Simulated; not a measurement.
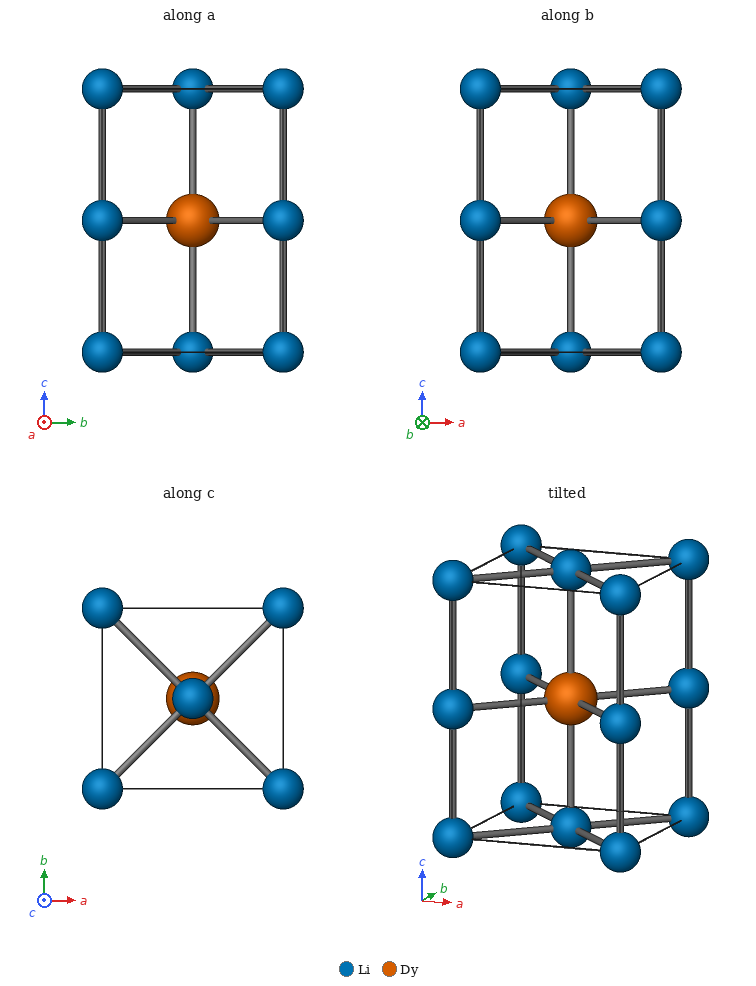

The figure gives a ball-and-stick picture of the atoms, viewed along the a axis, along the b axis, along the c axis and slightly off an axis. The lines enclose the conventional unit cell; boundary atoms appear with their images.

Lattice parameters: a = 4.1233 Å, b = 4.1233 Å, c = 6.0012 Å, α = 90.000°, β = 90.000°, γ = 90.000°.

> Write down what is shown as a CIF in P1 with every atom of the cell.

```cif
data_structure
_symmetry_space_group_name_H-M 'P 1'
_symmetry_Int_Tables_number 1
_cell_length_a 4.1233
_cell_length_b 4.1233
_cell_length_c 6.0012
_cell_angle_alpha 90.000
_cell_angle_beta 90.000
_cell_angle_gamma 90.000
_cell_volume 102.03
loop_
_atom_site_label
_atom_site_type_symbol
_atom_site_fract_x
_atom_site_fract_y
_atom_site_fract_z
_atom_site_occupancy
Li1 Li 0.0000 0.0000 0.0000 1
Li2 Li 0.5000 0.5000 0.0000 1
Li3 Li 0.0000 0.0000 0.5000 1
Dy1 Dy 0.5000 0.5000 0.5000 1
```

Source of the structure: a random cell made by a generator, so it need not be a real form of the compound. Earlier steps of the study, as a rule a relaxation of our own, may have changed the cell and positions, so they can lie some per cent off the listed ones. It went into a calculation with the program.

The PBE single point behind this (8 atoms in its input) needed 17 s of wall time on one thread of Intel Xeon at 2.7 GHz, with a peak memory of 0.54 GiB. Command: `dft run input.yaml --threads 1 --pin off --max-ram 2560MiB --backend cpu --events-out ev --progress --plain --runs-dir out`. The host was shared, so the time is rough. The program was a development build.
